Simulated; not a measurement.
```sh
dft run in.yaml --threads 2 --pin off --events-out ev --progress --plain --max-ram 4352MiB
```

```yaml
crystal:
  periodic: [false, false, false]
  atoms:
    - {symbol: N, position_ang: [-0.652239, 0.552855, -0.472922]}
    - {symbol: B, position_ang: [0.185204, -0.156479, 0.134324]}
    - {symbol: Na, position_ang: [1.781877, -1.510329, 1.291817]}
    - {symbol: H, position_ang: [-1.314842, 1.113953, -0.953209]}
basis:
  gaussian: {orbitals: def2-TZVPP}
correlation: {method: ccsd_t}
```

Work out the structure from the coordinates.

Formula BHNNa. SMILES: `N=[B][Na]`. This geometry has C∞v symmetry. All atoms lie on one line. Coordination: 1 N linear; 1 B linear.

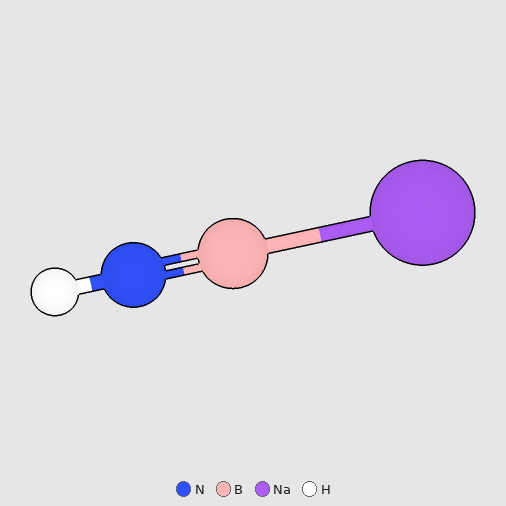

Time and hardware: the CCSD(T)/def2-TZVPP run behind this (4 atoms in its input) took 5 s on 2 threads of Arm Neoverse V2. The host was shared with other jobs. The program was a development build.
